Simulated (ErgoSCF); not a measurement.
**One shape, several levels: AlH2O2 (SMILES [OH][Al][OH])**

Wanted: a comparison of 5 runs (UHF/STO-3G, UHF/def2-SVP, UB3LYP/6-31G*, UPBE0/def2-SVP, UB3LYP/6-311G**) of AlH2O2. 

The calculation is run with ErgoSCF 3.8.

### Step 1. The molecule

AlH2O2 has 5 atoms, charge 0, and is taken as a doublet. SMILES: `[OH][Al][OH]`. Geometry: relaxed at PBE0-D4/def2-TZVP. This is one conformer, not always the lowest.

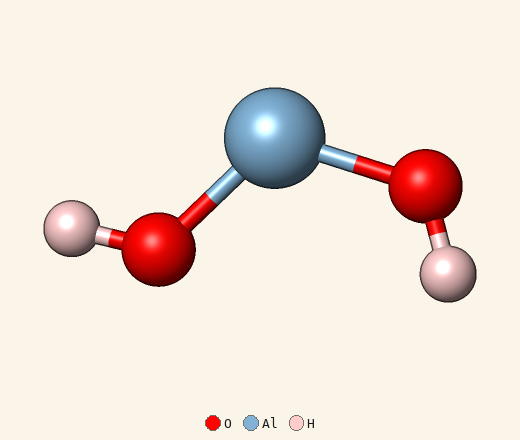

The structure, seen from a chosen angle (oxygen red, aluminium light blue, hydrogen pink).

### Step 2. A single-point energy at UHF/STO-3G (run 1)

run.inp

```
set_nthreads(1)
spin_polarization = 1
tmpdir = "."
scf.use_diagonalization = 1
scf.output_mulliken_pop = 1
basis = "STO-3G"
scf.max_number_of_iterations = 120
molecule_inline Angstrom
O       -1.573500      -0.324600      -0.237500
Al       0.018500      -0.825100       0.065000
O        1.249400       0.348300       0.160000
H       -1.809700       0.595800      -0.359200
H        2.165100       0.131800       0.330400
EOF
run "HF"
```

The basis set STO-3G is read from a file made from the Basis Set Exchange's data (not shown).

Run with:

```bash
$ ergo run.inp
```

What it wrote:

```text
[...]
INSC SCF_general constructor, number of basis functions: 21
[...]
INSC Energy   1 =       -339.62742759302
[...]
INDE E_LUMO =          0.27698966036
[...]
INSC Energy  14 =       -387.85001548789  ( diff     -0.000000000001364 )
[...]
RESC CONVERGED after  14 iterations.
RESC FINAL ENERGY:       -387.85001548789
RESC FINAL <S2> =          0.75579396614
[...]
INSC SCF: dipole_moment_x [atomic units] =       0.57381758
INSC SCF: dipole_moment_y [atomic units] =      -0.62045121
INSC SCF: dipole_moment_z [atomic units] =       0.14863800
[...]
```

Run time: 1.5 s. Hardware: 1 thread of Arm Neoverse V2, shared host; peak memory 0.26 GiB.

### Step 3. A single-point energy at UHF/def2-SVP (run 2)

ergo.in

```
set_nthreads(1)
molecule_inline Angstrom
O     -1.573500    -0.324600    -0.237500
Al     0.018500    -0.825100     0.065000
O      1.249400     0.348300     0.160000
H     -1.809700     0.595800    -0.359200
H      2.165100     0.131800     0.330400
EOF
scf.max_number_of_iterations = 120
tmpdir = "."
scf.output_mulliken_pop = 1
basis = "def2-SVP"
scf.use_diagonalization = 1
spin_polarization = 1
run "HF"
```

The basis set def2-SVP is read from a file made from the Basis Set Exchange's data (not shown).

Run with:

```bash
$ ergo ergo.in
```

What it wrote:

```text
[...]
INSC SCF_general constructor, number of basis functions: 56
[...]
INSC Energy   1 =       -172.82827697541
[...]
INDE E_LUMO =          0.03498402977
[...]
INSC Energy  18 =       -392.68594765111  ( diff     -0.000000000003240 )
[...]
RESC CONVERGED after  18 iterations.
RESC FINAL ENERGY:       -392.68594765111
RESC FINAL <S2> =          0.75221472626
[...]
INSC SCF: dipole_moment_x [atomic units] =       0.55375464
INSC SCF: dipole_moment_y [atomic units] =      -0.09134548
INSC SCF: dipole_moment_z [atomic units] =       0.09831693
[...]
```

Run time: 12 s. Hardware: 1 thread of Arm Neoverse V2, shared host; peak memory 0.26 GiB.

### Step 4. A single-point energy at UB3LYP/6-31G(d) (spherical functions) (run 3)

geom.xyz

```xyz
5

O     -1.573500    -0.324600    -0.237500
Al     0.018500    -0.825100     0.065000
O      1.249400     0.348300     0.160000
H     -1.809700     0.595800    -0.359200
H      2.165100     0.131800     0.330400
```

job.ego

```
set_nthreads(1)
molecule "geom.xyz"
scf.use_diagonalization = 1
spin_polarization = 1
XC.sparse_mode = 0
XC.angint = 41
scf.max_number_of_iterations = 120
scf.output_mulliken_pop = 1
tmpdir = "."
XC.radint = 1e-11
basis = "6-31G*"
run "B3LYP-G"
```

The basis set 6-31G* is read from a file made from the Basis Set Exchange's data (not shown).

Run with:

```bash
$ ergo < job.ego
```

What it wrote:

```text
[...]
INDF Weighted mixed functional:
[...]
INSC Energy   1 =       -197.62914963084
[...]
INDE E_LUMO =         -0.10079796014
[...]
INSC Energy  25 =       -394.12722758233  ( diff     -0.000000000000512 )
[...]
RESC CONVERGED after  25 iterations.
RESC FINAL ENERGY:       -394.12722758233
RESC FINAL <S2> =          0.75136698566
[...]
INSC SCF: dipole_moment_x [atomic units] =       0.54377809
INSC SCF: dipole_moment_y [atomic units] =       0.03580352
INSC SCF: dipole_moment_z [atomic units] =       0.08545066
[...]
```

Run time: 23 s. Hardware: 1 thread of Arm Neoverse V2, shared host; peak memory 0.26 GiB.

Run 4 isn't shown in full; the table further down has it.

### Step 5. A single-point energy at UB3LYP/6-311G(d,p) (run 5)

run.inp

```
set_nthreads(1)
molecule_inline Angstrom
O       -1.573500      -0.324600      -0.237500
Al       0.018500      -0.825100       0.065000
O        1.249400       0.348300       0.160000
H       -1.809700       0.595800      -0.359200
H        2.165100       0.131800       0.330400
EOF
basis = "6-311G**"
scf.output_mulliken_pop = 1
XC.sparse_mode = 0
XC.radint = 1e-11
scf.max_number_of_iterations = 120
tmpdir = "."
charge = 0
XC.angint = 41
spin_polarization = 1
scf.use_diagonalization = 1
run "B3LYP-G"
```

The basis set 6-311G** is read from a file made from the Basis Set Exchange's data (not shown).

Run with:

```bash
$ ergo run.inp
```

What it wrote:

```text
[...]
INDF Weighted mixed functional:
[...]
INSC Energy   1 =       -202.84531246609
[...]
INDE E_LUMO =         -0.10206072829
[...]
INSC Energy  18 =       -394.21394894847  ( diff      0.000000000000341 )
[...]
RESC CONVERGED after  18 iterations.
RESC FINAL ENERGY:       -394.21394894847
RESC FINAL <S2> =          0.75134247652
[...]
INSC SCF: dipole_moment_x [atomic units] =       0.55565080
INSC SCF: dipole_moment_y [atomic units] =      -0.02173593
INSC SCF: dipole_moment_z [atomic units] =       0.09250660
[...]
```

Wall time 29 s (1 thread of Arm Neoverse V2, shared host); peak memory 0.26 GiB.

### Step 6. All runs side by side

```
run                                level  integration grid  radint  energy (Eh)  dipole moment (D)   ⟨S²⟩  wall time
  1                           UHF/STO-3G                 –       –  -387.850015               2.18  0.756      1.5 s
  2                         UHF/def2-SVP                 –       –  -392.685948               1.45  0.752       12 s
  3  UB3LYP/6-31G* (spherical functions)             Turbo   1e-11  -394.127228               1.40  0.751       23 s
  4                       UPBE0/def2-SVP             Turbo   1e-11  -393.668755               1.35  0.752       24 s
  5                      UB3LYP/6-311G**             Turbo   1e-11  -394.213949               1.43  0.751       29 s
```

### Step 7. Outcome

| quantity | value |
| --- | --- |
| run 5: total energy | -394.21395 Eh |
| run 5: dipole moment | 1.43 D |
| run 5: ⟨S²⟩ | 0.751 |

The dipole moment (its size) runs from 1.35 D (UPBE0/def2-SVP) to 2.18 D (UHF/STO-3G). The two ends differ in method and basis. Totals of different functionals can't be ranked against each other. In run 1 the basis is minimal, so the values are rough. All runs together took 90 s, the longest 29 s.
